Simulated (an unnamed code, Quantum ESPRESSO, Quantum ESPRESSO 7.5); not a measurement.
## Li chain with one bond drawn out by 1.0 Å: ballistic transmission

Wanted: the transmission near the Fermi level and the conductance of this junction: Li chain with one bond drawn out by 1.0 Å.

Method: plane-wave DFT, PBE, GBRV ultrasoft pseudopotentials (cross-check by the unnamed code with PAW datasets), in Quantum ESPRESSO 7.5.

## 1. Set-up

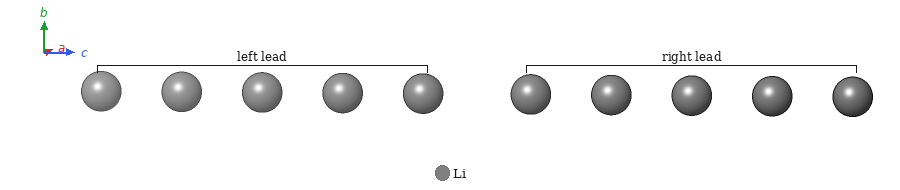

The starting structure, seen from the side, with the c axis across the page (lithium grey).

The cell holds 10 atoms: 10 Li. Cell: a = 7.500 Å, b = 7.500 Å, c = 30.500 Å, α = 90.0°, β = 90.0°, γ = 90.0°. Regions: left lead, 5 atoms (5 Li); right lead, 5 atoms (5 Li). Vacuum lies along a and b. The structure is stacked along c, and the current runs across the ab planes.

## 2. Ground state

One periodic cell holds a stretch of lead, the junction and more lead; the atoms stay as built.

File scf.in:

```
&control
  prefix = 'scf'
  outdir = './out'
  pseudo_dir = './pseudo'
  calculation = 'scf'
  tprnfor = .true.
/
&system
  ibrav = 0
  nat = 10
  ntyp = 1
  ecutwfc = 34
  ecutrho = 170
  occupations = 'smearing'
  smearing = 'mv'
  degauss = 0.01
/
&electrons
  conv_thr = 1e-07
  mixing_beta = 0.25
  electron_maxstep = 120
  mixing_mode = 'local-TF'
/
ATOMIC_SPECIES
  Li  6.9400  li_pbe_v1.4.uspp.F.UPF
CELL_PARAMETERS angstrom
  7.50000000000000 0.00000000000000 0.00000000000000
  0.00000000000000 7.50000000000000 0.00000000000000
  0.00000000000000 0.00000000000000 30.50000000000000
ATOMIC_POSITIONS crystal
  Li  0.500000000000 0.500000000000 0.000000000000
  Li  0.500000000000 0.500000000000 0.096721311475
  Li  0.500000000000 0.500000000000 0.193442622951
  Li  0.500000000000 0.500000000000 0.290163934426
  Li  0.500000000000 0.500000000000 0.386885245902
  Li  0.500000000000 0.500000000000 0.516393442623
  Li  0.500000000000 0.500000000000 0.613114754098
  Li  0.500000000000 0.500000000000 0.709836065574
  Li  0.500000000000 0.500000000000 0.806557377049
  Li  0.500000000000 0.500000000000 0.903278688525
K_POINTS automatic
  1 1 3 0 0 0
```

Command:

```bash
OMP_NUM_THREADS=1 mpirun -n 2 pw.x -nk 1 -in scf.in > scf.out
```

Log:

```text
Program PWSCF v.7.5 starts
[citation notice left out]

     Parallel version (MPI & OpenMP), running on       2 processor cores
     Number of MPI processes:                 2
     Threads/MPI process:                     1

     MPI processes distributed on     1 nodes
[...]
Current dimensions of program PWSCF are:
     Max number of different atomic species (ntypx) = 10
     Max number of k-points (npk) =  40000
     Max angular momentum in pseudopotentials (lmaxx) =  4
     Message from routine setup:
     using ibrav=0 with symmetry is DISCOURAGED, use correct ibrav instead

     R & G space division:  proc/nbgrp/npool/nimage =       2
     Subspace diagonalization in iterative solution of the eigenvalue problem:
     a serial algorithm will be used

     Parallelization info
     --------------------
     sticks:   dense  smooth     PW     G-vecs:    dense   smooth      PW
     Min        1354    1088    276               216696   155092   19782
     Max        1355    1089    277               216715   155105   19789
     Sum        2709    2177    553               433411   310197   39571

     Using Slab Decomposition

     bravais-lattice index     =            0
     lattice parameter (alat)  =      14.1729  a.u.
     unit-cell volume          =   11577.6114 (a.u.)^3
     number of atoms/cell      =           10
     number of atomic types    =            1
     number of electrons       =        30.00
     number of Kohn-Sham states=           19
     kinetic-energy cutoff     =      34.0000  Ry
     charge density cutoff     =     170.0000  Ry
     scf convergence threshold =      1.0E-07
     mixing beta               =       0.2500
     number of iterations used =            8  local-TF  mixing
     Exchange-correlation=  SLA  PW   PBX  PBC
                           (   1   4   3   4   0   0   0)

     celldm(1)=  14.172946  celldm(2)=   0.000000  celldm(3)=   0.000000
     celldm(4)=   0.000000  celldm(5)=   0.000000  celldm(6)=   0.000000

     crystal axes: (cart. coord. in units of alat)
               a(1) = (   1.000000   0.000000   0.000000 )
               a(2) = (   0.000000   1.000000   0.000000 )
               a(3) = (   0.000000   0.000000   4.066667 )

     reciprocal axes: (cart. coord. in units 2 pi/alat)
               b(1) = (  1.000000  0.000000  0.000000 )
               b(2) = (  0.000000  1.000000  0.000000 )
               b(3) = (  0.000000  0.000000  0.245902 )

     PseudoPot. # 1 for Li read from file:
     ./pseudo/li_pbe_v1.4.uspp.F.UPF
     Pseudo is Ultrasoft, Zval =  3.0
     Generated by new atomic code, or converted to UPF format
     Using radial grid of  751 points,  5 beta functions with:
                l(1) =   0
                l(2) =   0
                l(3) =   0
                l(4) =   1
                l(5) =   1
     Q(r) pseudized with 10 coefficients,  rinner =    1.150   1.150   1.150

     atomic species   valence    mass     pseudopotential
     Li                3.00     6.94000     Li( 1.00)

      8 Sym. Ops. (no inversion) found

   Cartesian axes

     site n.     atom                  positions (alat units)
         1        Li     tau(   1) = (   0.5000000   0.5000000   0.0000000  )
         2        Li     tau(   2) = (   0.5000000   0.5000000   0.3933333  )
         3        Li     tau(   3) = (   0.5000000   0.5000000   0.7866667  )
         4        Li     tau(   4) = (   0.5000000   0.5000000   1.1800000  )
         5        Li     tau(   5) = (   0.5000000   0.5000000   1.5733333  )
         6        Li     tau(   6) = (   0.5000000   0.5000000   2.1000000  )
         7        Li     tau(   7) = (   0.5000000   0.5000000   2.4933333  )
         8        Li     tau(   8) = (   0.5000000   0.5000000   2.8866667  )
         9        Li     tau(   9) = (   0.5000000   0.5000000   3.2800000  )
        10        Li     tau(  10) = (   0.5000000   0.5000000   3.6733333  )

     number of k points=     2  Marzari-Vanderbilt smearing, width (Ry)=  0.0100
                       cart. coord. in units 2pi/alat
        k(    1) = (   0.0000000   0.0000000   0.0000000), wk =   0.6666667
        k(    2) = (   0.0000000   0.0000000   0.0819672), wk =   1.3333333

     Dense  grid:   433411 G-vectors     FFT dimensions: (  60,  60, 240)

     Smooth grid:   310197 G-vectors     FFT dimensions: (  54,  54, 216)

     Estimated max dynamical RAM per process >     429.43 MB

     Estimated total dynamical RAM >     858.86 MB

     Initial potential from superposition of free atoms

     starting charge      25.4926, renormalised to      30.0000

     negative rho (up, down):  6.656E-06 0.000E+00
     Starting wfcs are   50 randomized atomic wfcs

     total cpu time spent up to now is        2.0 secs

     per-process dynamical memory:   122.4 Mb

     Self-consistent Calculation

     iteration #  1     ecut=    34.00 Ry     beta= 0.25
     Davidson diagonalization with overlap
     ethr =  1.00E-02,  avg # of iterations =  2.0

     negative rho (up, down):  1.060E-03 0.000E+00

     total cpu time spent up to now is        5.1 secs

     total energy              =    -144.94857862 Ry
     estimated scf accuracy    <       1.82681241 Ry

     iteration #  2     ecut=    34.00 Ry     beta= 0.25
[...]
negative rho (up, down):  6.241E-02 0.000E+00

[...]
total energy              =    -143.97263137 Ry
     estimated scf accuracy    <       1.36281945 Ry

     iteration #  3     ecut=    34.00 Ry     beta= 0.25
[...]
negative rho (up, down):  5.811E-02 0.000E+00

[...]
total energy              =    -143.97450053 Ry
     estimated scf accuracy    <       0.14651060 Ry

     iteration #  4     ecut=    34.00 Ry     beta= 0.25
[...]
negative rho (up, down):  1.508E-02 0.000E+00

[...]
total energy              =    -143.99230315 Ry
     estimated scf accuracy    <       0.04999947 Ry

     iteration #  5     ecut=    34.00 Ry     beta= 0.25
[...]
negative rho (up, down):  4.478E-03 0.000E+00

[...]
total energy              =    -144.00097947 Ry
     estimated scf accuracy    <       0.00697136 Ry

     iteration #  6     ecut=    34.00 Ry     beta= 0.25
[...]
negative rho (up, down):  7.608E-05 0.000E+00

[...]
total energy              =    -144.00109366 Ry
     estimated scf accuracy    <       0.00288393 Ry

     iteration #  7     ecut=    34.00 Ry     beta= 0.25
[...]
total energy              =    -144.00121216 Ry
     estimated scf accuracy    <       0.00047395 Ry

     iteration #  8     ecut=    34.00 Ry     beta= 0.25
[...]
total energy              =    -144.00126928 Ry
     estimated scf accuracy    <       0.00009085 Ry

     iteration #  9     ecut=    34.00 Ry     beta= 0.25
[...]
c_bands:  1 eigenvalues not converged
[...]
total energy              =    -144.00129741 Ry
     estimated scf accuracy    <       0.00001508 Ry

     iteration # 10     ecut=    34.00 Ry     beta= 0.25
[...]
total energy              =    -144.00132746 Ry
     estimated scf accuracy    <       0.00002946 Ry

     iteration # 11     ecut=    34.00 Ry     beta= 0.25
[...]
total energy              =    -144.00131429 Ry
     estimated scf accuracy    <       0.00002746 Ry

     iteration # 12     ecut=    34.00 Ry     beta= 0.25
[...]
total energy              =    -144.00131758 Ry
     estimated scf accuracy    <       0.00000274 Ry

     iteration # 13     ecut=    34.00 Ry     beta= 0.25
[...]
total energy              =    -144.00131976 Ry
     estimated scf accuracy    <       0.00000159 Ry

     iteration # 14     ecut=    34.00 Ry     beta= 0.25
[...]
total energy              =    -144.00132043 Ry
     estimated scf accuracy    <       0.00000035 Ry

     iteration # 15     ecut=    34.00 Ry     beta= 0.25
[...]
total energy              =    -144.00132053 Ry
     estimated scf accuracy    <       0.00000014 Ry

     iteration # 16     ecut=    34.00 Ry     beta= 0.25
[...]
End of self-consistent calculation

          k = 0.0000 0.0000 0.0000 ( 38827 PWs)   bands (ev):

   -51.0865 -51.0864 -50.7866 -50.7865 -50.7762 -50.7725 -50.7678 -50.7673
   -50.7105 -50.7103  -3.5627  -3.4586  -3.3960  -3.0949  -3.0230  -2.5290
    -2.4494  -1.8218  -1.7980

          k = 0.0000 0.0000 0.0820 ( 38731 PWs)   bands (ev):

   -51.0865 -51.0864 -50.7866 -50.7865 -50.7762 -50.7725 -50.7678 -50.7672
   -50.7105 -50.7103  -3.5544  -3.4941  -3.3350  -3.2001  -2.8913  -2.6972
    -2.2668  -2.0313  -1.6108

     the Fermi energy is    -2.7995 ev

!    total energy              =    -144.00132069 Ry
     estimated scf accuracy    <       0.00000002 Ry
     smearing contrib. (-TS)   =       0.00047428 Ry
     internal energy E=F+TS    =    -144.00179497 Ry

     The total energy is F=E-TS. E is the sum of the following terms:
     one-electron contribution =    -155.59369424 Ry
     hartree contribution      =      60.20303580 Ry
     xc contribution           =     -32.65185602 Ry
     ewald contribution        =     -15.95928051 Ry

     convergence has been achieved in  16 iterations

     Forces acting on atoms (cartesian axes, Ry/au):

     atom    1 type  1   force =     0.00000000    0.00000000   -0.00083947
     atom    2 type  1   force =     0.00000000    0.00000000    0.00111080
     atom    3 type  1   force =     0.00000000    0.00000000   -0.00150262
     atom    4 type  1   force =     0.00000000    0.00000000    0.00301207
     atom    5 type  1   force =     0.00000000    0.00000000    0.00697076
     atom    6 type  1   force =     0.00000000    0.00000000   -0.00705768
     atom    7 type  1   force =     0.00000000    0.00000000   -0.00300539
     atom    8 type  1   force =     0.00000000    0.00000000    0.00160641
     atom    9 type  1   force =     0.00000000    0.00000000   -0.00106336
     atom   10 type  1   force =     0.00000000    0.00000000    0.00076848

     Total force =     0.011181     Total SCF correction =     0.000058

[...]
=------------------------------------------------------------------------------=
   JOB DONE.
=------------------------------------------------------------------------------=
```

Wall time 48 s (2 MPI ranks of Arm Neoverse V1, shared host); peak memory 0.84 GiB.

Read from the output:

```
free energy  : -1959.2378 eV
Fermi energy : -2.800 eV
```

The program's own clock; routines nest. Time by routine:

```csv
routine,wall time (s),calls
PWSCF,47.94,1
electrons,45.24,1
c_bands,19.98,16
cegterg,19.37,32
h_psi,16.96,140
fftw,16.03,3866
vloc_psi,14.29,140
mix_rho,12.23,16
ffts,7.84,1322
sum_band,6.89,16
newd,3.46,17
v_of_rho,2.8,17
init_run,1.98,1
calbec,1.86,180
```

The run needed 16 iterations to bring the estimated error under 1e-07 Ry; the largest force on any atom, held or free, is 0.18 eV/Å.

(Part 1 of 4 ends here.)

[Logs are printed without paths, hosts, clocks, repeated set-up lines and the standing remarks that a program may print on its own settings, such as how far it seeks lower states.]

[Hosts, paths, dates, database ids (printed as entryN), source tags and the programs' standing remarks are cut or masked in the printed files.]

[Maps of the electrostatic potential energy from the unnamed code leave out the sawtooth potential of an applied field or a dipole correction, so their vacuum need not be flat; planar profiles and work functions include it.]
